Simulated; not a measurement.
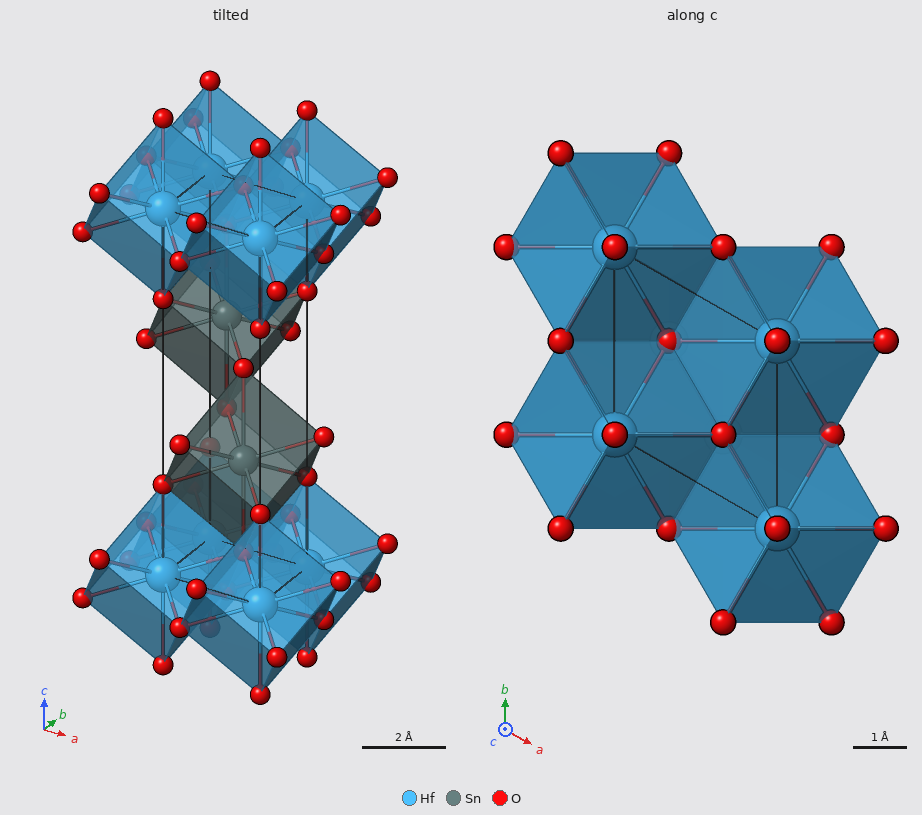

Structure drawing (polyhedral), viewed slightly off an axis and along the c axis. The lines enclose the conventional unit cell; boundary atoms appear with their images. Some neighbours outside the box are added.

HfSn2O6, space group P-3m1 (No. 164), a = 3.563 Å, b = 3.563 Å, c = 9.219 Å, α = 90.00°, β = 90.00°, γ = 120.00°. The initial geometry was a structure type filled with these elements by a generator (whether the compound takes this form wasn't checked). Earlier steps of the study may have refined or changed the cell and positions. It went into a calculation with the program.

This one geometry was computed with an electronic-structure code (DFT, plane waves, PAW) at three levels of theory: PBEsol, PBE and r2SCAN.

### Which level gives the highest pressure at this volume, and what does that say about its equilibrium volume?

Highest: PBE (0.0 GPa), which points to the largest equilibrium volume. Lowest, with the smallest volume: r2SCAN (-8.0 GPa). Levels within 0.5 GPa of each other can't be told apart.

### How does the band gap change with the level of theory?

PBEsol: a gap of 1.21 eV, indirect; PBE: a gap of 1.28 eV, indirect; r2SCAN: a gap of 1.75 eV, indirect.

### Collect the results in a table.

| level | cutoff (eV) | k-mesh of the run's cell | gap (eV) | pressure (GPa) |
| --- | --- | --- | --- | --- |
| PBEsol | 420 | 12×12×4 | 1.21 | -7.0 |
| PBE | 420 | 12×12×4 | 1.28 | 0.0 |
| r2SCAN | 500 | 12×12×4 | 1.75 | -8.0 |

Gaps are taken on the k-mesh, the band path or extra points of each run.

Wall-clock times with 9 atoms in the input: PBEsol single point, 2.8 min; PBE single point, 3.2 min; r2SCAN single point, 3.5 min. They ran on one thread of Intel Xeon at 2.7 GHz. Launch command: `dft run input.yaml --threads 1 --pin off --max-ram 2560MiB --backend cpu --events-out ev --progress --plain --runs-dir out`. This isn't a like-for-like benchmark. The hosts were shared, and the program was a development build.
